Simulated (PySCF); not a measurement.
# C₂H₆B₂F₂: core binding energies at several levels of theory, part 2 of 4

PySCF 2.14.0. Atoms count from 0.

**5. Core holes by ΔSCF: PBE0, X2C**

Job settings and geometry (Å):

```
{"job": {"kind": "xps", "xc": "PBE0"}, "charge": 0, "multiplicity": 1}
C      1.597332    -0.180203     0.623661
B      0.614094    -0.109662    -0.585019
C     -0.736425     0.686589    -0.520017
B     -1.786803    -0.304222     0.061317
F     -1.932088    -0.477721     1.365171
F     -2.556293    -1.051202    -0.709859
H      2.349555     0.610689     0.425298
H      2.165830    -1.120463     0.681617
H      1.144829     0.050107     1.600033
H      0.894782    -0.680504    -1.618993
H     -0.656248     1.525650     0.190022
H     -1.067383     1.017580    -1.514664
```

Level: delta-SCF UKS PBE0, pcX-2 on the ionised atom, pcseg-1 elsewhere, spin-free X2C.

Standard output:

```text
ground state, core basis on atom 0 (C), 145 functions
  cycle   1  E = -329.06569066  |g| = 6.20e-01
  cycle   2  E = -329.03392707  |g| = 7.79e-01
  cycle   3  E = -329.14223403  |g| = 6.48e-02
  cycle   4  E = -329.14297395  |g| = 2.32e-02
  cycle   5  E = -329.14309534  |g| = 2.38e-03
  cycle   6  E = -329.14309700  |g| = 4.88e-04
  E(ground) = -329.14325247 Eh
hole in C 1s of atom 0
  cycle   1  E = -317.94064524  |g| = 1.51e+00
  cycle   2  E = -317.71241277  |g| = 1.48e+00
  cycle   3  E = -318.46727036  |g| = 2.25e-01
  cycle   4  E = -318.48672695  |g| = 4.58e-02
  cycle   5  E = -318.48765373  |g| = 1.69e-02
  cycle   6  E = -318.48778772  |g| = 4.51e-03
  cycle   7  E = -318.48779584  |g| = 2.19e-03
  cycle   8  E = -318.48779971  |g| = 6.17e-04
  cycle   9  E = -318.48779970  |g| = 3.86e-04
  E(ion) = -318.48787838 Eh   <S^2> = 0.7619   hole on atom = 1.000   binding energy = 289.947 eV
ground state, core basis on atom 1 (B), 145 functions
  cycle   1  E = -329.13816840  |g| = 4.52e-02
  cycle   2  E = -329.13817689  |g| = 9.40e-03
  cycle   3  E = -329.13818312  |g| = 8.02e-03
  cycle   4  E = -329.13820042  |g| = 5.87e-04
  cycle   5  E = -329.13820113  |g| = 1.06e-04
  E(ground) = -329.13848980 Eh
hole in B 1s of atom 1
  cycle   1  E = -321.52976252  |g| = 1.17e+00
  cycle   2  E = -320.47922382  |g| = 1.69e+00
  cycle   3  E = -321.85060245  |g| = 4.22e-01
  cycle   4  E = -321.93065827  |g| = 1.50e-01
  cycle   5  E = -321.93766839  |g| = 5.22e-02
  cycle   6  E = -321.93870089  |g| = 1.69e-02
  cycle   7  E = -321.93882065  |g| = 4.42e-03
  cycle   8  E = -321.93883426  |g| = 1.73e-03
  cycle   9  E = -321.93883776  |g| = 9.61e-04
  cycle  10  E = -321.93884004  |g| = 4.68e-04
  E(ion) = -321.93907597 Eh   <S^2> = 0.7694   hole on atom = 1.000   binding energy = 195.906 eV
ground state, core basis on atom 2 (C), 145 functions
  cycle   1  E = -329.14355230  |g| = 5.73e-02
  cycle   2  E = -329.14355230  |g| = 9.07e-03
  cycle   3  E = -329.14354599  |g| = 1.04e-02
  cycle   4  E = -329.14357058  |g| = 9.75e-04
  cycle   5  E = -329.14357122  |g| = 9.13e-05
  E(ground) = -329.14383104 Eh
hole in C 1s of atom 2
  cycle   1  E = -317.93642616  |g| = 1.52e+00
  cycle   2  E = -317.65119232  |g| = 1.54e+00
  cycle   3  E = -318.46024209  |g| = 2.71e-01
  cycle   4  E = -318.48257035  |g| = 1.34e-01
  cycle   5  E = -318.48831469  |g| = 1.99e-02
  cycle   6  E = -318.48845821  |g| = 5.07e-03
  cycle   7  E = -318.48847158  |g| = 1.78e-03
  cycle   8  E = -318.48847522  |g| = 6.38e-04
  cycle   9  E = -318.48847574  |g| = 2.11e-04
  E(ion) = -318.48876460 Eh   <S^2> = 0.7613   hole on atom = 1.000   binding energy = 289.939 eV
ground state, core basis on atom 3 (B), 145 functions
  cycle   1  E = -329.14790996  |g| = 5.01e-02
  cycle   2  E = -329.14791943  |g| = 2.53e-02
  cycle   3  E = -329.14799683  |g| = 1.60e-02
  cycle   4  E = -329.14803803  |g| = 2.56e-03
  cycle   5  E = -329.14803960  |g| = 3.49e-04
  E(ground) = -329.14849514 Eh
hole in B 1s of atom 3
  cycle   1  E = -321.44866089  |g| = 1.17e+00
  cycle   2  E = -319.92117751  |g| = 1.74e+00
  cycle   3  E = -321.67894944  |g| = 4.81e-01
  cycle   4  E = -321.81685529  |g| = 1.39e-01
  cycle   5  E = -321.82570123  |g| = 6.47e-02
  cycle   6  E = -321.82749310  |g| = 3.03e-02
  cycle   7  E = -321.82782631  |g| = 7.41e-03
  cycle   8  E = -321.82785872  |g| = 3.55e-03
  cycle   9  E = -321.82786895  |g| = 1.53e-03
  cycle  10  E = -321.82787338  |g| = 9.09e-04
  cycle  11  E = -321.82787410  |g| = 4.20e-04
  E(ion) = -321.82834239 Eh   <S^2> = 0.7713   hole on atom = 1.000   binding energy = 199.192 eV
ground state, core basis on atom 4 (F), 145 functions
  cycle   1  E = -329.19498409  |g| = 1.12e-01
  cycle   2  E = -329.19481545  |g| = 4.93e-02
  cycle   3  E = -329.19483540  |g| = 4.81e-02
  cycle   4  E = -329.19516331  |g| = 1.97e-03
  cycle   5  E = -329.19516354  |g| = 3.18e-04
  E(ground) = -329.19556330 Eh
hole in F 1s of atom 4
  cycle   1  E = -302.85390257  |g| = 2.59e+00
  cycle   2  E = -303.01343524  |g| = 1.95e+00
  cycle   3  E = -303.71988571  |g| = 2.85e-01
  cycle   4  E = -303.72683120  |g| = 2.18e-01
  cycle   5  E = -303.74270085  |g| = 1.95e-02
  cycle   6  E = -303.74280783  |g| = 9.70e-03
  cycle   7  E = -303.74285596  |g| = 9.15e-04
  cycle   8  E = -303.74285560  |g| = 3.97e-04
  E(ion) = -303.74318933 Eh   <S^2> = 0.7548   hole on atom = 1.000   binding energy = 692.594 eV
```

It took 32 s on 1 thread of Arm Neoverse V2, shared host; peak memory 0.55 GiB.

Binding energies by hole, beside the orbital energy of the ground state; the difference holds orbital relaxation and, for a density functional, its self-interaction error:

```
     hole  stands for                environment  ΔSCF (eV)  −ε (eV)   ⟨S²⟩
C1s on C0          C0  methyl carbon bonded to B     289.95    277.9  0.762
B1s on B1          B1     boron bonded to 2 C, H     195.91    184.9  0.769
C1s on C2          C2      sp3 CH2 bonded to 2 B     289.94    278.0  0.761
B1s on B3          B3     boron bonded to C, 2 F     199.19    187.4  0.771
F1s on F4      F4, F5       fluorine bonded to B     692.59    675.0  0.755
```

Each hole run stands for the others of its class of like atoms.

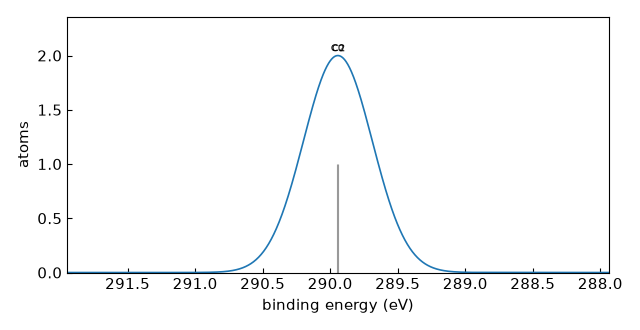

The C1s photoelectron lines, weighted by the number of atoms. Lines are broadened to a width of 0.60 eV (Gaussian).

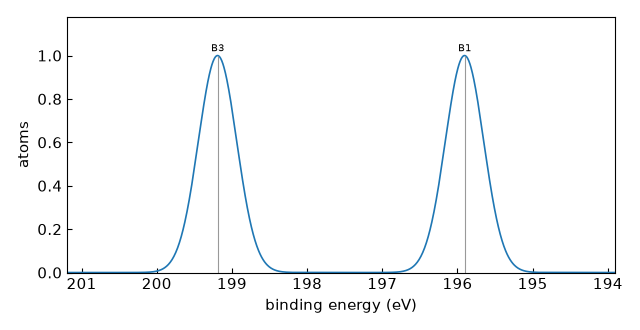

The B1s photoelectron lines, weighted by the number of atoms. Lines are broadened to a width of 0.60 eV (Gaussian).

**6. Core holes by ΔSCF: PBE, X2C**

Same as in step 5 but for these lines:

```diff
@@ -1,2 +1,2 @@
-{"job": {"kind": "xps", "xc": "PBE0"}, "charge": 0, "multiplicity": 1}
+{"job": {"kind": "xps", "xc": "PBE"}, "charge": 0, "multiplicity": 1}
 C      1.597332    -0.180203     0.623661
```

Level: delta-SCF UKS PBE, pcX-2 on the ionised atom, pcseg-1 elsewhere, spin-free X2C.

Standard output:

```text
ground state, core basis on atom 0 (C), 145 functions
  cycle   1  E = -328.99935343  |g| = 7.31e-01
  cycle   2  E = -328.82984223  |g| = 1.17e+00
  cycle   3  E = -329.11576751  |g| = 1.02e-01
  cycle   4  E = -329.11761274  |g| = 3.98e-02
  cycle   5  E = -329.11794239  |g| = 6.15e-03
  cycle   6  E = -329.11795344  |g| = 1.73e-03
  cycle   7  E = -329.11795341  |g| = 4.73e-04
  E(ground) = -329.11817390 Eh
hole in C 1s of atom 0
  cycle   1  E = -317.92664311  |g| = 1.52e+00
  cycle   2  E = -317.19792646  |g| = 1.87e+00
  cycle   3  E = -318.43129364  |g| = 3.20e-01
  cycle   4  E = -318.46521893  |g| = 1.42e-01
  cycle   5  E = -318.47547349  |g| = 4.10e-02
  cycle   6  E = -318.47622016  |g| = 1.49e-02
  cycle   7  E = -318.47628915  |g| = 3.66e-03
  cycle   8  E = -318.47629410  |g| = 1.19e-03
  cycle   9  E = -318.47629429  |g| = 5.62e-04
  cycle  10  E = -318.47629509  |g| = 1.25e-04
  E(ion) = -318.47642114 Eh   <S^2> = 0.7598   hole on atom = 1.000   binding energy = 289.577 eV
ground state, core basis on atom 1 (B), 145 functions
  cycle   1  E = -329.11298311  |g| = 5.58e-02
  cycle   2  E = -329.11296526  |g| = 1.34e-02
  cycle   3  E = -329.11294412  |g| = 1.56e-02
  cycle   4  E = -329.11301818  |g| = 1.08e-03
  cycle   5  E = -329.11301958  |g| = 3.52e-04
  E(ground) = -329.11340786 Eh
hole in B 1s of atom 1
  cycle   1  E = -321.51692587  |g| = 1.17e+00
  cycle   2  E = -318.69453162  |g| = 2.29e+00
  cycle   3  E = -321.68957392  |g| = 7.92e-01
  cycle   4  E = -321.89294171  |g| = 2.74e-01
  cycle   5  E = -321.91649527  |g| = 1.79e-01
  cycle   6  E = -321.93164519  |g| = 5.40e-02
  cycle   7  E = -321.93313968  |g| = 1.84e-02
  cycle   8  E = -321.93332874  |g| = 5.06e-03
  cycle   9  E = -321.93334166  |g| = 1.53e-03
  cycle  10  E = -321.93334410  |g| = 5.63e-04
  cycle  11  E = -321.93334309  |g| = 3.55e-04
  E(ion) = -321.93367588 Eh   <S^2> = 0.7753   hole on atom = 1.000   binding energy = 195.370 eV
ground state, core basis on atom 2 (C), 145 functions
  cycle   1  E = -329.11821533  |g| = 7.15e-02
  cycle   2  E = -329.11818132  |g| = 1.62e-02
  cycle   3  E = -329.11810185  |g| = 2.46e-02
  cycle   4  E = -329.11824208  |g| = 2.57e-03
  cycle   5  E = -329.11824324  |g| = 3.42e-04
  E(ground) = -329.11858627 Eh
hole in C 1s of atom 2
  cycle   1  E = -317.92219708  |g| = 1.53e+00
  cycle   2  E = -317.06528273  |g| = 1.97e+00
  cycle   3  E = -318.41215552  |g| = 4.08e-01
  cycle   4  E = -318.44628674  |g| = 3.04e-01
  cycle   5  E = -318.47666600  |g| = 4.61e-02
  cycle   6  E = -318.47737879  |g| = 1.64e-02
  cycle   7  E = -318.47751052  |g| = 2.91e-03
  cycle   8  E = -318.47751425  |g| = 9.85e-04
  cycle   9  E = -318.47751458  |g| = 5.94e-04
  cycle  10  E = -318.47751542  |g| = 1.61e-04
  E(ion) = -318.47790504 Eh   <S^2> = 0.7595   hole on atom = 1.000   binding energy = 289.548 eV
ground state, core basis on atom 3 (B), 145 functions
  cycle   1  E = -329.12175449  |g| = 6.09e-02
  cycle   2  E = -329.12161895  |g| = 3.87e-02
  cycle   3  E = -329.12173613  |g| = 3.12e-02
  cycle   4  E = -329.12189321  |g| = 5.66e-03
  cycle   5  E = -329.12190033  |g| = 9.34e-04
  cycle   6  E = -329.12190125  |g| = 2.16e-04
  E(ground) = -329.12249702 Eh
hole in B 1s of atom 3
  cycle   1  E = -321.43935390  |g| = 1.18e+00
  cycle   2  E = -319.36646160  |g| = 2.08e+00
  cycle   3  E = -321.66305776  |g| = 5.02e-01
  cycle   4  E = -321.79713834  |g| = 2.36e-01
  cycle   5  E = -321.82087641  |g| = 1.30e-01
  cycle   6  E = -321.82647937  |g| = 6.56e-02
  cycle   7  E = -321.82844867  |g| = 9.30e-03
  cycle   8  E = -321.82848429  |g| = 5.06e-03
  cycle   9  E = -321.82849719  |g| = 1.80e-03
  cycle  10  E = -321.82849758  |g| = 1.07e-03
  cycle  11  E = -321.82849782  |g| = 3.32e-04
  E(ion) = -321.82910657 Eh   <S^2> = 0.7771   hole on atom = 1.000   binding energy = 198.463 eV
ground state, core basis on atom 4 (F), 145 functions
  cycle   1  E = -329.16845363  |g| = 1.41e-01
  cycle   2  E = -329.16759555  |g| = 8.79e-02
  cycle   3  E = -329.16734866  |g| = 9.73e-02
  cycle   4  E = -329.16874960  |g| = 6.24e-03
  cycle   5  E = -329.16875769  |g| = 1.11e-03
  cycle   6  E = -329.16875779  |g| = 3.84e-04
  E(ground) = -329.16931196 Eh
hole in F 1s of atom 4
  cycle   1  E = -302.83368699  |g| = 2.61e+00
  cycle   2  E = -302.53581595  |g| = 2.36e+00
  cycle   3  E = -303.62637903  |g| = 5.22e-01
  cycle   4  E = -303.63293385  |g| = 5.06e-01
  cycle   5  E = -303.72607290  |g| = 6.97e-02
  cycle   6  E = -303.72738498  |g| = 3.98e-02
  cycle   7  E = -303.72820562  |g| = 3.46e-03
  cycle   8  E = -303.72821100  |g| = 1.36e-03
  cycle   9  E = -303.72821182  |g| = 3.79e-04
  E(ion) = -303.72868111 Eh   <S^2> = 0.7539   hole on atom = 1.000   binding energy = 692.275 eV
```

Wall time 18 s (1 thread of Arm Neoverse V2, shared host); peak memory 0.55 GiB.

Binding energies by hole, beside the orbital energy of the ground state; the difference holds orbital relaxation and, for a density functional, its self-interaction error:

| hole | stands for | environment | ΔSCF (eV) | −ε (eV) | ⟨S²⟩ |
| --- | --- | --- | --- | --- | --- |
| C1s on C0 | C0 | methyl carbon bonded to B | 289.58 | 268.6 | 0.760 |
| B1s on B1 | B1 | boron bonded to 2 C, H | 195.37 | 177.3 | 0.775 |
| C1s on C2 | C2 | sp3 CH2 bonded to 2 B | 289.55 | 268.8 | 0.759 |
| B1s on B3 | B3 | boron bonded to C, 2 F | 198.46 | 179.7 | 0.777 |
| F1s on F4 | F4, F5 | fluorine bonded to B | 692.27 | 661.0 | 0.754 |

Each hole run stands for the others of its class of like atoms.

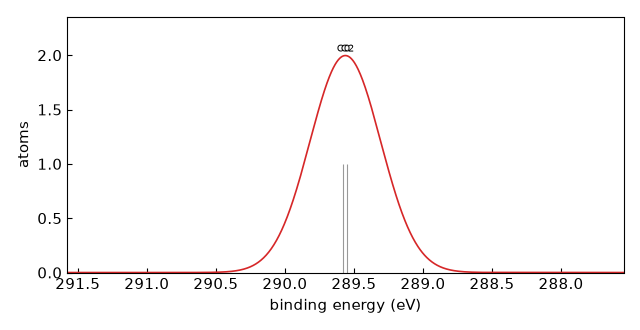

The C1s photoelectron lines, weighted by the number of atoms. Lines are broadened to a width of 0.60 eV (Gaussian).

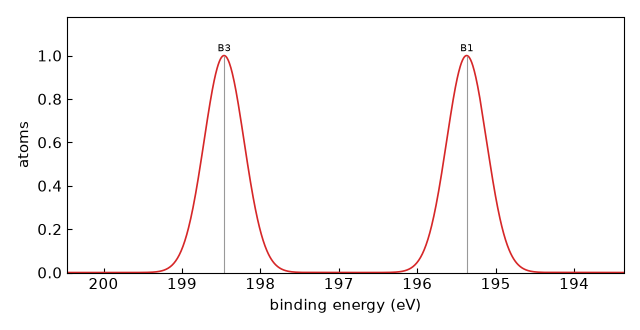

The B1s photoelectron lines, weighted by the number of atoms. Lines are broadened to a width of 0.60 eV (Gaussian).

**7. X-ray photoelectron lines: HF, X2C**

Same as in step 6 but for these lines:

```diff
@@ -1,2 +1,2 @@
-{"job": {"kind": "xps", "xc": "PBE"}, "charge": 0, "multiplicity": 1}
+{"job": {"kind": "xps", "xc": "HF"}, "charge": 0, "multiplicity": 1}
 C      1.597332    -0.180203     0.623661
```

With the program's defaults for keys left out, this is: delta-SCF UKS HF, pcX-2 on the ionised atom, pcseg-1 elsewhere, spin-free X2C.

Standard output:

```text
ground state, core basis on atom 0 (C), 145 functions
  cycle   1  E = -327.65860682  |g| = 6.14e-01
  cycle   2  E = -327.73814689  |g| = 3.08e-01
  cycle   3  E = -327.75440356  |g| = 6.59e-02
  cycle   4  E = -327.75578358  |g| = 1.08e-02
  cycle   5  E = -327.75584150  |g| = 2.57e-03
  cycle   6  E = -327.75584638  |g| = 6.01e-04
  cycle   7  E = -327.75584666  |g| = 1.34e-04
  E(ground) = -327.75584666 Eh
hole in C 1s of atom 0
  cycle   1  E = -316.54462449  |g| = 1.49e+00
  cycle   2  E = -316.91761272  |g| = 7.18e-01
  cycle   3  E = -317.08467105  |g| = 9.36e-02
  cycle   4  E = -317.08822569  |g| = 1.92e-02
  cycle   5  E = -317.08873028  |g| = 1.21e-02
  cycle   6  E = -317.08903024  |g| = 5.52e-03
  cycle   7  E = -317.08909663  |g| = 1.65e-03
  cycle   8  E = -317.08910097  |g| = 6.78e-04
  cycle   9  E = -317.08910145  |g| = 2.17e-04
  E(ion) = -317.08910145 Eh   <S^2> = 0.7816   hole on atom = 1.000   binding energy = 290.257 eV
ground state, core basis on atom 1 (B), 145 functions
  cycle   1  E = -327.75124466  |g| = 2.30e-02
  cycle   2  E = -327.75131127  |g| = 3.53e-03
  cycle   3  E = -327.75131502  |g| = 1.16e-03
  cycle   4  E = -327.75131549  |g| = 3.07e-04
  E(ground) = -327.75131549 Eh
hole in B 1s of atom 1
  cycle   1  E = -320.13830458  |g| = 1.15e+00
  cycle   2  E = -320.42919002  |g| = 4.64e-01
  cycle   3  E = -320.52732007  |g| = 1.10e-01
  cycle   4  E = -320.53361906  |g| = 2.04e-02
  cycle   5  E = -320.53419120  |g| = 1.13e-02
  cycle   6  E = -320.53442770  |g| = 5.18e-03
  cycle   7  E = -320.53448883  |g| = 2.15e-03
  cycle   8  E = -320.53449975  |g| = 9.84e-04
  cycle   9  E = -320.53450186  |g| = 4.33e-04
  E(ion) = -320.53450186 Eh   <S^2> = 0.7743   hole on atom = 1.000   binding energy = 196.380 eV
ground state, core basis on atom 2 (C), 145 functions
  cycle   1  E = -327.75698902  |g| = 2.41e-02
  cycle   2  E = -327.75703415  |g| = 2.67e-03
  cycle   3  E = -327.75703593  |g| = 9.40e-04
  cycle   4  E = -327.75703616  |g| = 2.41e-04
  E(ground) = -327.75703616 Eh
hole in C 1s of atom 2
  cycle   1  E = -316.54616264  |g| = 1.50e+00
  cycle   2  E = -316.91676049  |g| = 7.27e-01
  cycle   3  E = -317.08841869  |g| = 1.01e-01
  cycle   4  E = -317.09227975  |g| = 2.38e-02
  cycle   5  E = -317.09267401  |g| = 1.40e-02
  cycle   6  E = -317.09298062  |g| = 6.72e-03
  cycle   7  E = -317.09308222  |g| = 1.79e-03
  cycle   8  E = -317.09308792  |g| = 6.20e-04
  cycle   9  E = -317.09308848  |g| = 2.27e-04
  E(ion) = -317.09308848 Eh   <S^2> = 0.7781   hole on atom = 1.000   binding energy = 290.181 eV
ground state, core basis on atom 3 (B), 145 functions
  cycle   1  E = -327.76326446  |g| = 3.69e-02
  cycle   2  E = -327.76346778  |g| = 8.45e-03
  cycle   3  E = -327.76347853  |g| = 3.82e-03
  cycle   4  E = -327.76348106  |g| = 5.29e-04
  cycle   5  E = -327.76348116  |g| = 1.87e-04
  E(ground) = -327.76348116 Eh
hole in B 1s of atom 3
  cycle   1  E = -320.04703730  |g| = 1.15e+00
  cycle   2  E = -320.31540522  |g| = 4.82e-01
  cycle   3  E = -320.39567929  |g| = 1.56e-01
  cycle   4  E = -320.40430301  |g| = 3.15e-02
  cycle   5  E = -320.40492418  |g| = 1.28e-02
  cycle   6  E = -320.40516514  |g| = 6.12e-03
  cycle   7  E = -320.40522758  |g| = 2.88e-03
  cycle   8  E = -320.40524364  |g| = 1.20e-03
  cycle   9  E = -320.40524733  |g| = 4.56e-04
  E(ion) = -320.40524733 Eh   <S^2> = 0.7704   hole on atom = 1.000   binding energy = 200.228 eV
ground state, core basis on atom 4 (F), 145 functions
  cycle   1  E = -327.81268261  |g| = 3.89e-02
  cycle   2  E = -327.81277492  |g| = 9.08e-03
  cycle   3  E = -327.81278485  |g| = 4.60e-03
  cycle   4  E = -327.81278793  |g| = 4.94e-04
  E(ground) = -327.81278793 Eh
hole in F 1s of atom 4
  cycle   1  E = -301.47847090  |g| = 2.56e+00
  cycle   2  E = -302.14597823  |g| = 1.13e+00
  cycle   3  E = -302.35027291  |g| = 8.21e-02
  cycle   4  E = -302.35188503  |g| = 2.16e-02
  cycle   5  E = -302.35207969  |g| = 1.11e-02
  cycle   6  E = -302.35214741  |g| = 3.09e-03
  cycle   7  E = -302.35215383  |g| = 6.90e-04
  cycle   8  E = -302.35215421  |g| = 2.36e-04
  E(ion) = -302.35215421 Eh   <S^2> = 0.7603   hole on atom = 1.000   binding energy = 692.819 eV
```

It took 17 s on 1 thread of Arm Neoverse V2, shared host; peak memory 0.55 GiB.

Binding energies by hole, beside the orbital energy of the ground state; the difference holds orbital relaxation and, for a density functional, its self-interaction error:

| hole | stands for | environment | ΔSCF (eV) | −ε (eV) | ⟨S²⟩ |
| --- | --- | --- | --- | --- | --- |
| C1s on C0 | C0 | methyl carbon bonded to B | 290.26 | 305.1 | 0.782 |
| B1s on B1 | B1 | boron bonded to 2 C, H | 196.38 | 207.2 | 0.774 |
| C1s on C2 | C2 | sp3 CH2 bonded to 2 B | 290.18 | 305.1 | 0.778 |
| B1s on B3 | B3 | boron bonded to C, 2 F | 200.23 | 210.0 | 0.770 |
| F1s on F4 | F4, F5 | fluorine bonded to B | 692.82 | 716.6 | 0.760 |

Each hole run stands for the others of its class of like atoms.

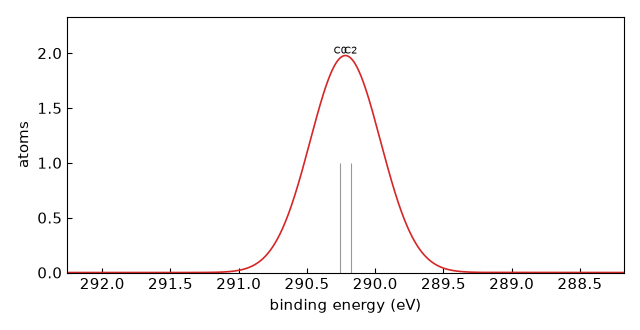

The C1s photoelectron lines, weighted by the number of atoms. Lines are broadened to a width of 0.60 eV (Gaussian).

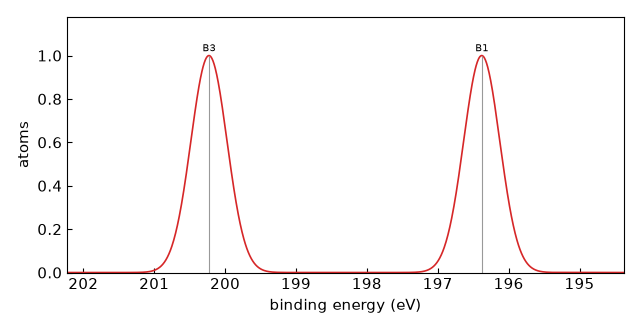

The B1s photoelectron lines, weighted by the number of atoms. Lines are broadened to a width of 0.60 eV (Gaussian).

(Continued in part 3 of 4.)
